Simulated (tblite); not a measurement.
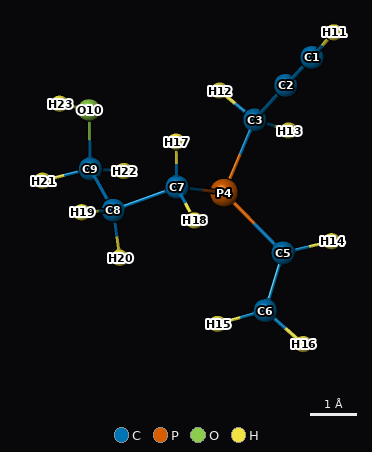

C8H13OP, before the relaxation. The picture is a ball-and-stick view, seen face on.

All numbers below come from GFN2-xTB geometry optimisation, gas phase (tblite).

```xyz
23

C     2.9970    2.0770    0.7093
C     2.3472    1.5171   -0.1491
C     1.5699    0.8242   -1.1817
P     0.4836   -0.4624   -0.4701
C     1.3837   -2.0200   -0.0656
C     0.6833   -3.1120    0.2205
C    -0.5727    0.0998    0.9433
C    -2.0188   -0.0906    0.5115
C    -2.2034    0.7530   -0.7272
O    -1.9389    2.0677   -0.3284
H     3.5477    2.5846    1.4696
H     1.0221    1.5610   -1.8021
H     2.2769    0.3169   -1.8742
H     2.4793   -2.0461   -0.0866
H    -0.3993   -3.1252    0.2490
H     1.2913   -4.0059    0.4586
H    -0.3706    1.1184    1.2915
H    -0.4355   -0.5949    1.8000
H    -2.7496    0.1445    1.3211
H    -2.1189   -1.1737    0.2604
H    -3.2529    0.7223   -1.1021
H    -1.4558    0.4247   -1.4804
H    -2.5702    2.4466    0.3156
```

### Predict the outcome.

H16 moves most after the best rigid fit: 1.28 Å. Largest moves by element: H 1.28 Å, C 0.92 Å, P 0.62 Å, O 0.43 Å. Among the contacts that change: C3–P4 1.828 → 1.877 Å, C6–H16 1.107 → 1.078 Å, C2–C3 1.466 → 1.440 Å, C8–H20 1.116 → 1.092 Å. Among the angles between lasting bonds that change: C3–P4–C7 115.0° → 98.7°, C3–P4–C5 112.9° → 97.1°, C5–P4–C7 111.6° → 99.9°. The energy falls by 1.343 eV in 169 geometry steps.

The structure at the end:

```xyz
23

C     2.6858    1.3601    0.9001
C     2.0417    1.0839   -0.0716
C     1.2422    0.7099   -1.2093
P     0.2387   -0.8449   -0.8962
C     1.5682   -1.8173   -0.1190
C     1.3871   -2.8130    0.7344
C    -0.6848   -0.2834    0.6322
C    -2.1478    0.0384    0.3325
C    -2.3014    1.0795   -0.7761
O    -1.6219    2.2837   -0.5124
H     3.2621    1.6264    1.7351
H     0.5401    1.5126   -1.4507
H     1.8805    0.5244   -2.0792
H     2.5606   -1.5998   -0.4965
H     0.4114   -3.0842    1.1048
H     2.2119   -3.3980    1.1091
H    -0.1706    0.5914    1.0387
H    -0.6375   -1.0830    1.3738
H    -2.6305    0.4033    1.2458
H    -2.6689   -0.8673    0.0166
H    -3.3697    1.2740   -0.9536
H    -1.8644    0.6924   -1.7018
H    -1.9373    2.6379    0.3264
```

After the run, drawn alike:

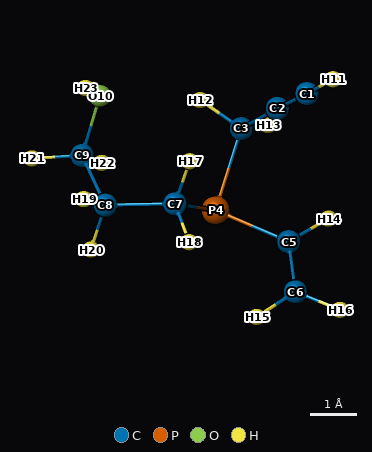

Cost: the GFN2-xTB geometry optimisation behind this (23 atoms in its input) took 2.8 s of wall time on one thread of Arm Neoverse N1, with a peak memory of 0.18 GiB. The host was shared with other jobs.
